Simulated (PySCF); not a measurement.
**PH3: NMR shifts at several levels of theory**

How much do the NMR shifts of PH3 (`P`) depend on the level of theory, and what does each level cost?

Programs: PySCF 2.14.0, with density-fitted response routines of our own. Each step states its level of theory. These are calculated values for one molecule in the gas phase, unless marked as measured. Atoms are numbered from 0 throughout.

### 1 Starting geometry

4 atoms, charge 0, multiplicity 1; geometry from: GFN2-xTB.

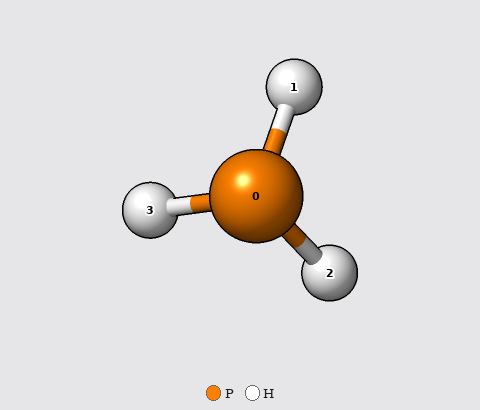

The starting geometry (phosphorus orange, hydrogen white), atoms numbered; sticks join atoms by distance.

### 2 Shielding tensors: PW91/6-31++G**

The job: settings as JSON, then the geometry in Å.

```
{"job": {"kind": "nmr", "xc": "PW91", "basis": "6-31++G**", "pop": false}, "charge": 0, "multiplicity": 1}
P     -0.001477     0.003466     0.570380
H     -0.558658     1.008622    -0.205648
H      1.158342    -0.016325    -0.189555
H     -0.587973    -0.990990    -0.198030
```

Method: GIAO PW91/6-31++G** NMR shielding, non-relativistic, gas phase.

Run with:

```console
$ OMP_NUM_THREADS=1 python probes_run.py task.json out
```

One launch serves the whole session: the jobs run in the order shown.

Output:

```text
coarse grid: 3488 points
cycle   1  E = -343.1184305988  dE = -1.087e-01  |g| = 1.159e-01  |ddm| = 1.622e+00
cycle   2  E = -343.1189531661  dE = -5.226e-04  |g| = 1.195e-01  |ddm| = 4.681e-01
cycle   3  E = -343.1243934723  dE = -5.440e-03  |g| = 1.099e-02  |ddm| = 2.340e-01
cycle   4  E = -343.1244328798  dE = -3.941e-05  |g| = 3.809e-03  |ddm| = 2.285e-02
cycle   5  E = -343.1244387679  dE = -5.888e-06  |g| = 1.102e-04  |ddm| = 6.021e-03
final grid: 28048 points
cycle   6  E = -343.0997996023  dE = -4.754e-06  |g| = 1.387e-03  |ddm| = 2.454e-02
cycle   7  E = -343.0997993784  dE =  2.239e-07  |g| = 1.565e-03  |ddm| = 4.746e-03
cycle   8  E = -343.0998003064  dE = -9.280e-07  |g| = 2.728e-05  |ddm| = 2.900e-03
cycle   9  E = -343.0998003068  dE = -3.161e-10  |g| = 2.478e-06  |ddm| = 5.902e-05
converged SCF energy = -343.0998003068

GIAO shielding tensors (ppm)
atom      isotropic    diamagn.    paramagn.     s11        s22        s33       span
  0 P      623.522     967.085    -343.563    577.254    646.637    646.676     69.422
  1 H       30.324      30.477      -0.153     25.876     26.849     38.247     12.371
  2 H       30.324      30.475      -0.152     25.876     26.849     38.247     12.371
  3 H       30.322      30.474      -0.152     25.874     26.847     38.244     12.370
```

Run time: 0.6 s. Hardware: 1 thread, shared host.

The references, computed at this level on geometries of the same kind, shield at (ppm): 1H TMS 31.79, 31P PH3 623.5. Their shielding less the atom's gives the shift. The references are single molecules in the gas phase, so shifts against H2O, NH3, PH3, H3PO4 or CFCl3 are not on the usual liquid scales and can be off by tens of ppm. This molecule is itself the reference for 31P, where its shift is zero by definition. Atoms listed in one row are averaged.

| atoms | environment | σ (ppm) | δ (ppm) |
| --- | --- | --- | --- |
| H1, H2, H3 | hydrogen on a phosphorus | 30.32 | 1.47 |
| P0 | phosphorus bonded to 3 H | 623.5 | 0.0 |

### 3 Shielding tensors: HF/def2-SVPD

The job: settings as JSON, then the geometry in Å.

```
{"job": {"kind": "nmr", "xc": "HF", "basis": "def2-SVPD", "pop": false}, "charge": 0, "multiplicity": 1}
P     -0.001477     0.003466     0.570380
H     -0.558658     1.008622    -0.205648
H      1.158342    -0.016325    -0.189555
H     -0.587973    -0.990990    -0.198030
```

With the program's defaults for keys left out, this is: GIAO HF/def2-SVPD NMR shielding, non-relativistic, gas phase.

Output:

```text
final grid: 28048 points
cycle   1  E = -342.3509184990  dE = -2.139e-01  |g| = 1.501e-01  |ddm| = 1.602e+00
cycle   2  E = -342.3633947782  dE = -1.248e-02  |g| = 4.427e-02  |ddm| = 1.873e-01
cycle   3  E = -342.3647647574  dE = -1.370e-03  |g| = 1.289e-02  |ddm| = 1.231e-01
cycle   4  E = -342.3649208064  dE = -1.560e-04  |g| = 2.491e-03  |ddm| = 3.765e-02
cycle   5  E = -342.3649272249  dE = -6.418e-06  |g| = 3.479e-04  |ddm| = 9.796e-03
cycle   6  E = -342.3649273238  dE = -9.886e-08  |g| = 7.396e-05  |ddm| = 1.137e-03
cycle   7  E = -342.3649273274  dE = -3.671e-09  |g| = 1.200e-05  |ddm| = 1.834e-04
cycle   8  E = -342.3649273276  dE = -1.154e-10  |g| = 1.660e-06  |ddm| = 3.977e-05
converged SCF energy = -342.3649273276

GIAO shielding tensors (ppm)
atom      isotropic    diamagn.    paramagn.     s11        s22        s33       span
  0 P      666.298     959.945    -293.648    631.164    683.846    683.883     52.719
  1 H       30.737      32.431      -1.695     26.405     27.539     38.267     11.862
  2 H       30.736      32.427      -1.690     26.404     27.539     38.266     11.862
  3 H       30.734      32.431      -1.697     26.403     27.537     38.264     11.861
```

Wall time 0.1 s (1 thread, shared host).

This run: δ P0 0.0, H1 1.64 ppm (means over like atoms).

### 4 NMR shieldings: LDA/def2-SVPD

The job: settings as JSON, then the geometry in Å.

```
{"job": {"kind": "nmr", "xc": "LDA", "basis": "def2-SVPD", "pop": false}, "charge": 0, "multiplicity": 1}
P     -0.001477     0.003466     0.570380
H     -0.558658     1.008622    -0.205648
H      1.158342    -0.016325    -0.189555
H     -0.587973    -0.990990    -0.198030
```

With the program's defaults for keys left out, this is: GIAO LDA/def2-SVPD NMR shielding, non-relativistic, gas phase.

Output:

```text
coarse grid: 3488 points
cycle   1  E = -341.6875933908  dE = -1.118e-01  |g| = 1.302e-01  |ddm| = 1.783e+00
cycle   2  E = -341.6881855740  dE = -5.922e-04  |g| = 1.304e-01  |ddm| = 6.640e-01
cycle   3  E = -341.6941369547  dE = -5.951e-03  |g| = 1.816e-02  |ddm| = 2.859e-01
cycle   4  E = -341.6942248199  dE = -8.787e-05  |g| = 6.185e-03  |ddm| = 3.489e-02
cycle   5  E = -341.6942417040  dE = -1.688e-05  |g| = 8.212e-05  |ddm| = 9.220e-03
cycle   6  E = -341.6942417069  dE = -2.965e-09  |g| = 9.120e-06  |ddm| = 1.986e-04
final grid: 28048 points
cycle   7  E = -341.7319492790  dE = -1.352e-06  |g| = 4.027e-04  |ddm| = 1.309e-02
cycle   8  E = -341.7319492810  dE = -2.001e-09  |g| = 2.894e-04  |ddm| = 1.651e-03
cycle   9  E = -341.7319493053  dE = -2.437e-08  |g| = 8.662e-05  |ddm| = 7.186e-04
cycle  10  E = -341.7319493084  dE = -3.082e-09  |g| = 5.115e-06  |ddm| = 1.454e-04
cycle  11  E = -341.7319493084  dE = -9.607e-12  |g| = 7.538e-07  |ddm| = 9.879e-06
converged SCF energy = -341.7319493084

GIAO shielding tensors (ppm)
atom      isotropic    diamagn.    paramagn.     s11        s22        s33       span
  0 P      673.251     957.085    -283.834    614.448    702.633    702.671     88.223
  1 H       30.263      31.983      -1.720     25.825     27.009     37.955     12.130
  2 H       30.263      31.977      -1.714     25.825     27.008     37.955     12.130
  3 H       30.261      31.983      -1.723     25.823     27.007     37.952     12.129
```

Run time: 0.4 s. Hardware: 1 thread, shared host.

Key values: δ P0 0.0, H1 1.12 ppm (means over like atoms).

### 5 NMR shieldings: PBE/def2-SVPD

The job: settings as JSON, then the geometry in Å.

```
{"job": {"kind": "nmr", "xc": "PBE", "basis": "def2-SVPD", "pop": false}, "charge": 0, "multiplicity": 1}
P     -0.001477     0.003466     0.570380
H     -0.558658     1.008622    -0.205648
H      1.158342    -0.016325    -0.189555
H     -0.587973    -0.990990    -0.198030
```

Method: GIAO PBE/def2-SVPD NMR shielding, non-relativistic, gas phase.

Output:

```text
coarse grid: 3488 points
cycle   1  E = -342.8089679174  dE = -1.157e-01  |g| = 1.112e-01  |ddm| = 1.790e+00
cycle   2  E = -342.8106419756  dE = -1.674e-03  |g| = 9.763e-02  |ddm| = 5.788e-01
cycle   3  E = -342.8140509077  dE = -3.409e-03  |g| = 1.631e-02  |ddm| = 2.259e-01
cycle   4  E = -342.8141206905  dE = -6.978e-05  |g| = 5.455e-03  |ddm| = 3.225e-02
cycle   5  E = -342.8141338085  dE = -1.312e-05  |g| = 8.519e-05  |ddm| = 8.197e-03
cycle   6  E = -342.8141338116  dE = -3.046e-09  |g| = 7.071e-06  |ddm| = 2.712e-04
final grid: 28048 points
cycle   7  E = -342.8620977917  dE = -4.912e-06  |g| = 1.638e-03  |ddm| = 4.411e-02
cycle   8  E = -342.8620975267  dE =  2.650e-07  |g| = 1.805e-03  |ddm| = 7.046e-03
cycle   9  E = -342.8620986379  dE = -1.111e-06  |g| = 1.247e-04  |ddm| = 3.611e-03
cycle  10  E = -342.8620986450  dE = -7.119e-09  |g| = 1.294e-05  |ddm| = 1.887e-04
cycle  11  E = -342.8620986451  dE = -5.855e-11  |g| = 6.899e-07  |ddm| = 2.359e-05
converged SCF energy = -342.8620986451

GIAO shielding tensors (ppm)
atom      isotropic    diamagn.    paramagn.     s11        s22        s33       span
  0 P      657.487     959.542    -302.055    604.745    683.839    683.877     79.132
  1 H       30.597      32.765      -2.168     26.301     27.545     37.945     11.643
  2 H       30.596      32.758      -2.162     26.301     27.544     37.944     11.643
  3 H       30.595      32.765      -2.171     26.299     27.543     37.942     11.642
```

It took 0.6 s on 1 thread, shared host.

Key values: δ P0 0.0, H1 1.18 ppm (means over like atoms).

### 6 NMR shieldings: BLYP/def2-SVPD

The job: settings as JSON, then the geometry in Å.

```
{"job": {"kind": "nmr", "xc": "BLYP", "basis": "def2-SVPD", "pop": false}, "charge": 0, "multiplicity": 1}
P     -0.001477     0.003466     0.570380
H     -0.558658     1.008622    -0.205648
H      1.158342    -0.016325    -0.189555
H     -0.587973    -0.990990    -0.198030
```

Method: GIAO BLYP/def2-SVPD NMR shielding, non-relativistic, gas phase.

Output:

```text
coarse grid: 3488 points
cycle   1  E = -342.9675680989  dE = -1.153e-01  |g| = 1.131e-01  |ddm| = 1.855e+00
cycle   2  E = -342.9693214905  dE = -1.753e-03  |g| = 9.775e-02  |ddm| = 5.728e-01
cycle   3  E = -342.9727907478  dE = -3.469e-03  |g| = 1.688e-02  |ddm| = 2.319e-01
cycle   4  E = -342.9728633921  dE = -7.264e-05  |g| = 5.620e-03  |ddm| = 3.373e-02
cycle   5  E = -342.9728773005  dE = -1.391e-05  |g| = 1.439e-04  |ddm| = 8.640e-03
cycle   6  E = -342.9728773085  dE = -7.968e-09  |g| = 1.699e-05  |ddm| = 3.235e-04
final grid: 28048 points
cycle   7  E = -343.0196628707  dE = -1.954e-06  |g| = 7.442e-04  |ddm| = 1.646e-02
cycle   8  E = -343.0196628029  dE =  6.785e-08  |g| = 8.793e-04  |ddm| = 2.844e-03
cycle   9  E = -343.0196630803  dE = -2.775e-07  |g| = 5.432e-05  |ddm| = 1.694e-03
cycle  10  E = -343.0196630813  dE = -9.945e-10  |g| = 1.528e-05  |ddm| = 1.051e-04
converged SCF energy = -343.0196630813

GIAO shielding tensors (ppm)
atom      isotropic    diamagn.    paramagn.     s11        s22        s33       span
  0 P      644.767     958.207    -313.440    596.590    668.836    668.876     72.286
  1 H       30.791      33.137      -2.346     26.621     27.892     37.858     11.237
  2 H       30.790      33.130      -2.340     26.621     27.892     37.858     11.237
  3 H       30.788      33.138      -2.349     26.619     27.890     37.855     11.236
```

Run time: 0.6 s. Hardware: 1 thread, shared host.

In short: δ P0 0.0, H1 1.16 ppm (means over like atoms).

### 7 NMR shieldings: BP86/def2-SVPD

The job: settings as JSON, then the geometry in Å.

```
{"job": {"kind": "nmr", "xc": "BP86", "basis": "def2-SVPD", "pop": false}, "charge": 0, "multiplicity": 1}
P     -0.001477     0.003466     0.570380
H     -0.558658     1.008622    -0.205648
H      1.158342    -0.016325    -0.189555
H     -0.587973    -0.990990    -0.198030
```

With the program's defaults for keys left out, this is: GIAO BP86/def2-SVPD NMR shielding, non-relativistic, gas phase.

Output:

```text
coarse grid: 3488 points
cycle   1  E = -343.0148191055  dE = -1.152e-01  |g| = 1.106e-01  |ddm| = 1.797e+00
cycle   2  E = -343.0165568617  dE = -1.738e-03  |g| = 9.454e-02  |ddm| = 5.554e-01
cycle   3  E = -343.0196641240  dE = -3.107e-03  |g| = 1.601e-02  |ddm| = 2.180e-01
cycle   4  E = -343.0197306344  dE = -6.651e-05  |g| = 5.453e-03  |ddm| = 3.110e-02
cycle   5  E = -343.0197436502  dE = -1.302e-05  |g| = 1.089e-04  |ddm| = 8.577e-03
cycle   6  E = -343.0197436545  dE = -4.279e-09  |g| = 1.420e-05  |ddm| = 2.079e-04
final grid: 28048 points
cycle   7  E = -343.0693257434  dE = -3.337e-06  |g| = 1.128e-03  |ddm| = 2.815e-02
cycle   8  E = -343.0693256547  dE =  8.874e-08  |g| = 1.142e-03  |ddm| = 4.933e-03
cycle   9  E = -343.0693261009  dE = -4.462e-07  |g| = 1.105e-04  |ddm| = 2.408e-03
cycle  10  E = -343.0693261006  dE =  3.028e-10  |g| = 1.955e-05  |ddm| = 1.818e-04
converged SCF energy = -343.0693261006

GIAO shielding tensors (ppm)
atom      isotropic    diamagn.    paramagn.     s11        s22        s33       span
  0 P      655.998     959.038    -303.040    604.272    681.841    681.880     77.608
  1 H       30.635      32.642      -2.007     26.352     27.601     37.952     11.600
  2 H       30.635      32.636      -2.001     26.351     27.601     37.952     11.600
  3 H       30.633      32.643      -2.010     26.350     27.599     37.949     11.599
```

Run time: 0.6 s. Hardware: 1 thread, shared host.

In short: δ P0 0.0, H1 1.20 ppm (means over like atoms).

[end of part 1 of 2]
